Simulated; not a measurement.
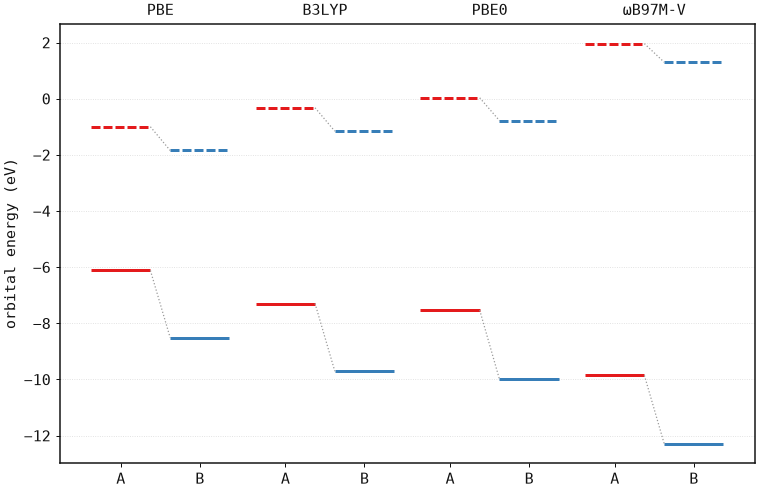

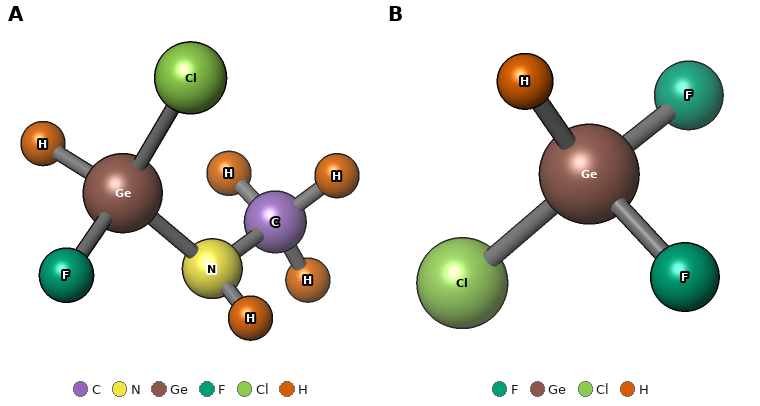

One change: A, CH₅ClFGeN (SMILES C[NH][Ge@@H]([F])[Cl]), becomes B, GeHClF₂ (SMILES [F][GeH]([F])[Cl]). CH₄N (bound through N) on Ge is replaced by F. HOMO (solid) and LUMO (dashed) computed in def2-TZVPP at PBE0-D4/def2-TZVP geometries, both minima by their frequencies, gas phase. Empty levels above zero depend strongly on the basis.

What does the change do to HOMO and LUMO?

PBE: the HOMO falls by 2.39 eV, the LUMO falls by 0.84 eV, and the separation goes from 5.12 to 6.67 eV. B3LYP: the HOMO falls by 2.41 eV, the LUMO falls by 0.83 eV, and the separation goes from 6.97 to 8.55 eV. PBE0: the HOMO falls by 2.47 eV, the LUMO falls by 0.81 eV, and the separation goes from 7.56 to 9.22 eV. ωB97M-V: the HOMO falls by 2.43 eV, the LUMO falls by 0.66 eV, and the separation goes from 11.82 to 13.58 eV.

Do the functionals agree on the effect?

They agree on the direction for both levels; the HOMO shift lies between −2.47 and −2.39 eV and the LUMO shift between −0.84 and −0.66 eV, while the separations themselves differ by up to 6.9 eV between functionals.

Note: one conformer of each flexible molecule.
